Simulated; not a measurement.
# InGa₃P₄: crystal structure

InGa₃P₄ (space group P4̄3m, No. 215), a = 5.501 Å. This is the relaxed structure, by LDA.

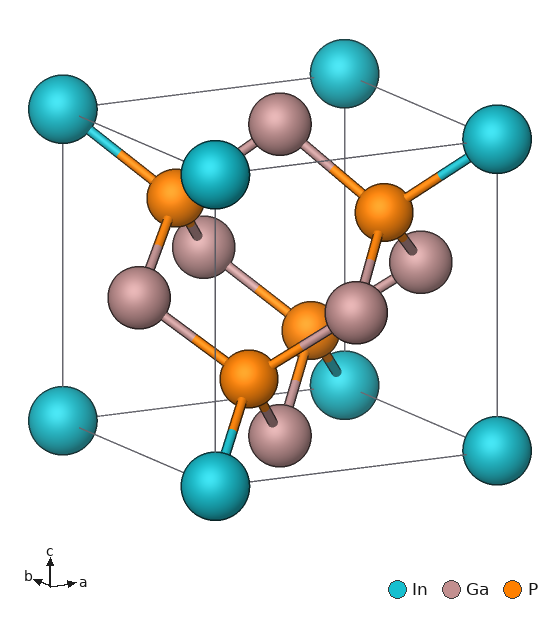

An atom on a face belongs half to this cell, one on an edge a quarter and one at a corner an eighth, since the neighbouring cells share it. That gives:

| element | place | drawn | share of each | atoms |
| --- | --- | --- | --- | --- |
| In | at a corner | 8 | 1/8 | 1 |
| Ga | on a face | 6 | 1/2 | 3 |
| P | inside | 4 | 1 | 4 |

So the cell holds 1 In, 3 Ga and 4 P, which is one formula unit of InGa₃P₄.

Its volume is 166.46 Å³ and the atoms in it weigh 447.88 u, so the density is 447.88 × 1.6605 / 166.46 = 4.47 g/cm³.

This arrangement was built for the calculation; it isn't taken from a measured crystal.

The run (cell relaxation, LDA, InGa3P4, 8 atoms, k-mesh 6×6×6, cutoff 420 eV) took 23 s on 4 threads of Arm Neoverse V1, shared host.
